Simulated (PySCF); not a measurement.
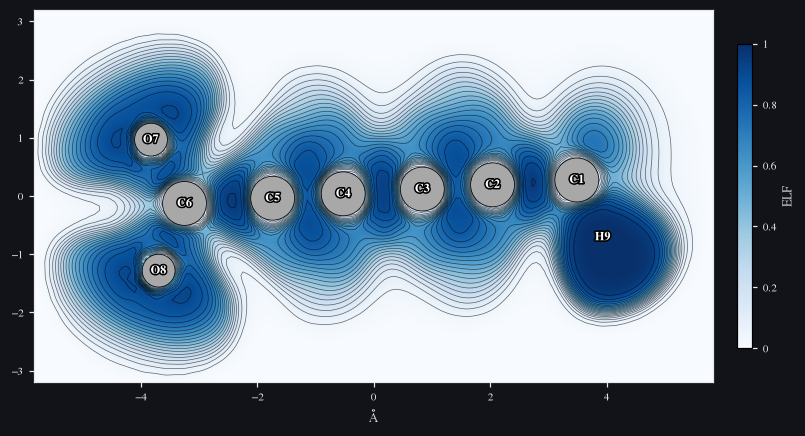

C$_{6}$H$_{3}$O$_{2}$ (charge −1). Electron localisation function on the plane of atoms O7, C6 and O8. Grey discs cover the atomic cores.

Geometry: GFN2-xTB.

All numbers below come from PBE0/pcSseg-1, SCF density, gas phase, non-relativistic in PySCF.

```xyz
11

C    -2.2226    2.0655    0.3962
C    -1.1623    1.0839    0.2827
C    -0.2802    0.2638    0.1877
C     0.7130   -0.6602    0.0843
C     1.5975   -1.4860   -0.0090
C     2.7056   -2.5145   -0.1273
O     3.8315   -2.0328   -0.3029
O     2.3264   -3.6880   -0.0319
H    -3.1999    1.5781    0.3551
H    -2.1423    2.6033    1.3440
H    -2.1613    2.7896   -0.4199
```

**What does the map show?**

- Atoms in the plane: C, O and H.
- C–C (1.21 Å): the ELF peaks at about 0.85 between the atoms; a short, multiple covalent bond.
- C–O (1.24 Å): the ELF peaks at about 0.85 between the atoms (a short, strongly polar bond).
- C–H (1.09 Å): the ELF climbs to about 1 towards the hydrogen, as it does in any bond to H; an ordinary covalent bond to hydrogen.
- C–C (1.36 Å): the ELF peaks at about 0.95 between the atoms, as expected for a covalent bond.
- The ELF also peaks beside O8 and O7, away from the bonds: lone-pair regions.

The PBE0/pcSseg-1 NMR shielding run behind this (11 atoms in its input) took 22 s of wall time on one thread of Arm Neoverse V1, with a peak memory of 0.83 GiB. The host was shared with other jobs, which can slow a run.
